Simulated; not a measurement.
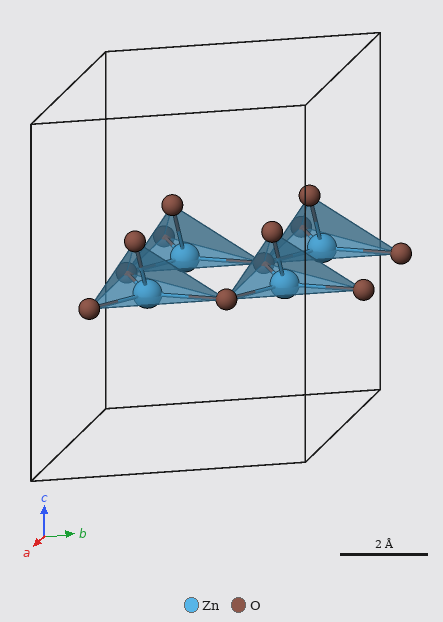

**Figure 1.** The input geometry (polyhedral view of the 2 × 2 repeat of the cell, with the vacuum cut short, seen slightly off an axis; polyhedra are completed across the faces of the cell). An atom can appear more than once, as a periodic image.

## ZnO2: geometry relaxation

ZnO2 (slab, 3 atoms in the cell), set up with DFT PBE+D3(BJ), scalar-relativistic, plane waves, PAW, PAW set soft_1.

The input holds or restrains some coordinates. Forces given for the steps count only the free coordinates.

Input file
```yaml
crystal:
  lattice:
    - [3.2718507662, 0.0, 0.0]
    - [-1.6359253831, 2.8335058809, 0.0]
    - [0.0, 0.0, 15.5]
  atoms:
    - { symbol: Zn, position: [0.3333333333, 0.6666666667, 0.2580645161] }
    - { symbol: O, position: [0.6666666667, 0.3333333333, 0.2580645161] }
    - { symbol: O, position: [0.6666666667, 0.6666666667, 0.3574193548], spin: 2.0 }
basis:
  ecutwfc: 420
kpoints:
  mp_grid: { grid: [9, 9, 1] }
hamiltonian:
  xc: pbe
  pseudopotentials: { kind: paw, paw: { folder: soft_1 } }
  dispersion: d3bj
scf:
  occupations: { method: gaussian, width: 0.05 }
output:
  forces: true
  eigenvalues: true
  populations: true
magnetization:
  spin_polarized: true
relax:
  adjacent_minimum: "off"
  f_tol: 0.025
  max_steps: 30
  constraints: [{ sites: [] }, { sites: [2], fix: xy }]
efield:
  axis: 3
  dipole_correction: true
  ramp_width: 0.04
```

Launch command:
```bash
dft run input.yaml --threads 1 --pin off --max-ram 3072MiB --backend cpu --events-out ev --progress --plain --runs-dir out
```

The program's output
```
Error: invalid value for `relax.constraints`: `sites: []` names no atom of the resolved cell
```

What the run reported

```json
{"quantity": "outcome", "value": "refused by the program"}
{"quantity": "hardware", "value": "1 thread of Arm Neoverse V2, 24 GiB of memory available, shared host"}
```

The program refused the input: “invalid value for `relax.constraints`: `sites: []` names no atom of the resolved cell”
